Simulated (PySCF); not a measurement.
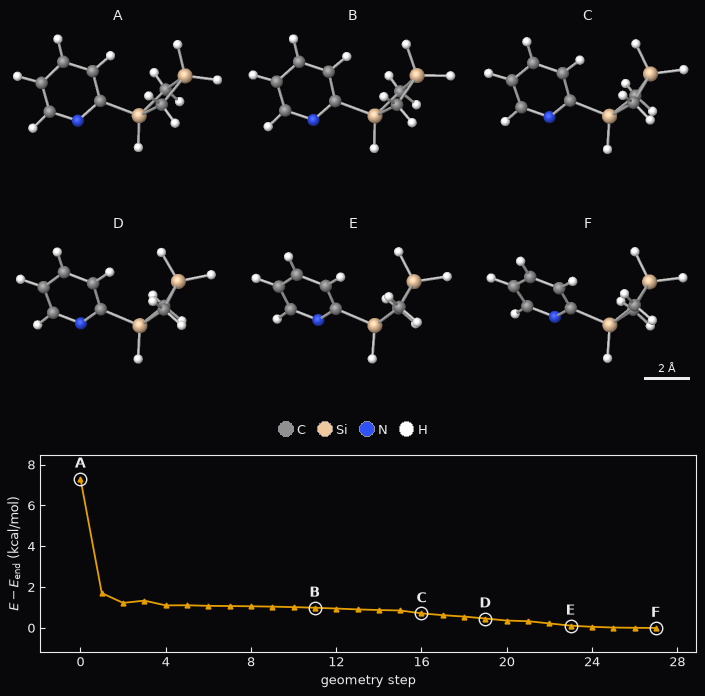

Frames of a relaxation of C$_{7}$H$_{11}$NSi$_{2}$, marked on the history of the run. Style: ball-and-stick. Shown at a tilt.

The start comes from GFN2-xTB. Its atoms were then displaced at random by about 0.01 Å.

These are results of PBE0-D3(BJ)/def2-SVP geometry optimisation, gas phase in PySCF 2.14.0, density-fitted response routines, not measurements. 

What happens along the run?

Answer. Over 27 geometry steps the energy falls by 7.31 kcal/mol. The largest move after the best rigid fit is that of an H atom, 1.80 Å. Largest moves by element: H 1.80 Å, C 1.03 Å, N 0.85 Å, Si 0.52 Å. Near-neighbour distances that change, for instance: H–Si 1.455 → 1.497 Å, C–H 1.061 → 1.103 Å, C–Si 1.856 → 1.890 Å, C–C 1.366 → 1.397 Å. Among the angles between lasting bonds that change: Si–C–Si 92.6° → 87.1°, Si–C–Si 92.0° → 86.9°, C–Si–C 87.0° → 90.9°. Among other motions, torsion angles change about C–Si by about 65°. The run took 12 min on 1 thread of Arm Neoverse V2, with other jobs on the host. From step 0 to 11: an H atom moves most (0.31 Å), energy −6.32 kcal/mol. From step 11 to 16: H atoms move most (0.51 Å), energy −0.28 kcal/mol. From step 16 to 19: an H atom moves most (0.35 Å), energy −0.25 kcal/mol. From step 19 to 23: H atoms move most (0.44 Å), energy −0.35 kcal/mol. From step 23 to 27: an H atom moves most (0.30 Å), energy −0.11 kcal/mol.
